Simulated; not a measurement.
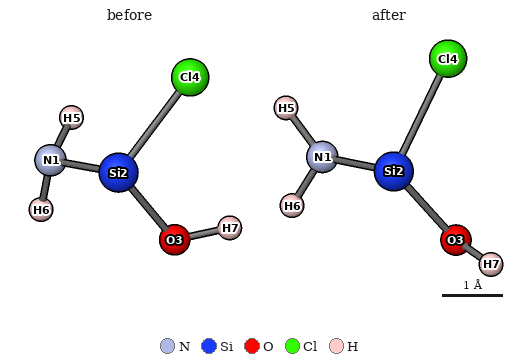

The structure of SiNH3OCl (multiplicity 2) (coarse preliminary run) before (left) and after (right) a relaxation, at one scale.

The picture is a ball-and-stick view, seen at a tilt.

The start comes from a force field.

The calculation used UKS PBE-D4/def2-SVP. Set-up: force threshold 0.03 eV/Å; at most 200 steps.

Describe what moved and what it gained.

After 13 accepted moves (16 points after the start) the energy has fallen by 21.8 kcal/mol. Largest force component: 3.3 eV/Å at the start, 0.018 eV/Å at the end. The line search rejected the trial steps at points 4, 8, 12 of the run, counted from 0. The forces were under the threshold at step 14 (counted from 0), but the run went on from there. The largest move after the best rigid fit is that of H5, 0.87 Å. By element the largest moves are H 0.87 Å, O 0.42 Å, N 0.40 Å, Si 0.38 Å, Cl 0.32 Å. Near-neighbour distances that change, for instance: Si2–Cl4 1.994 → 2.112 Å, N1–Si2 1.640 → 1.736 Å, Si2–O3 1.639 → 1.685 Å, N1–H5 1.057 → 1.024 Å. Among the angles between lasting bonds that change: O3–Si2–Cl4 102.5° → 113.2°, Si2–N1–H5 108.6° → 118.5°, H5–N1–H6 105.0° → 111.4°. Among other motions, groups turn about Si2–O3 by about 70°. The run took of the order of 60 core-seconds on a shared host.
